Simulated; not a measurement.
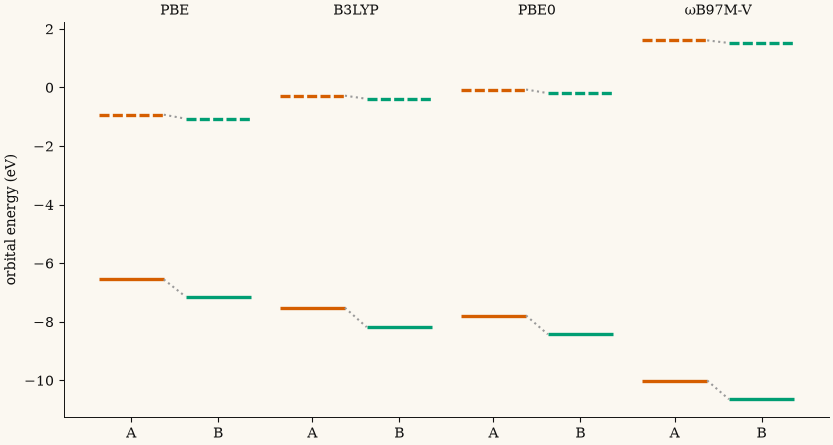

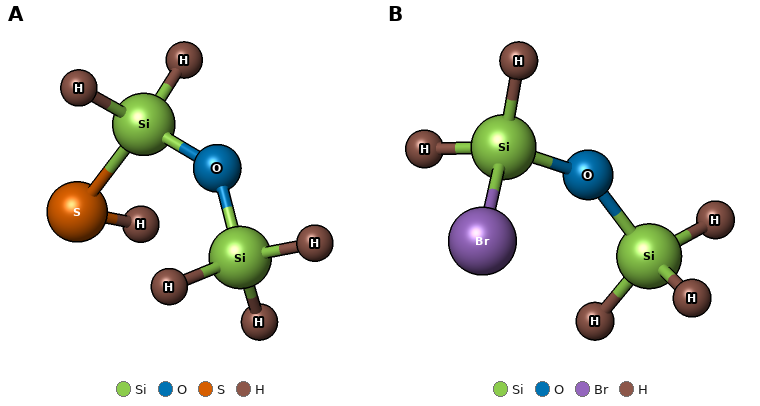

One change: A, Si₂H₆SO (SMILES [SiH3]O[SiH2]S), becomes B, Si₂H₅OBr (SMILES [SiH3]O[SiH2]Br). SH on Si is replaced by Br. HOMO (solid) and LUMO (dashed) computed in def2-TZVPP at PBE0-D4/def2-TZVP geometries, both minima by their frequencies, gas phase. Empty levels above zero depend strongly on the basis.

> What does the change do to HOMO and LUMO?

PBE: the HOMO falls by 0.59 eV, the LUMO falls by 0.14 eV, and the separation goes from 5.62 to 6.07 eV. B3LYP: the HOMO falls by 0.66 eV, the LUMO falls by 0.11 eV, and the separation goes from 7.24 to 7.79 eV. PBE0: the HOMO falls by 0.64 eV, the LUMO falls by 0.12 eV, and the separation goes from 7.71 to 8.23 eV. ωB97M-V: the HOMO falls by 0.64 eV, the LUMO falls by 0.09 eV, and the separation goes from 11.61 to 12.16 eV.

> Do the functionals agree on the effect?

They agree on the direction for both levels; the HOMO shift lies between −0.66 and −0.59 eV and the LUMO shift between −0.14 and −0.09 eV, while the separations themselves differ by up to 6.1 eV between functionals.

Caveats: one conformer of each flexible molecule.
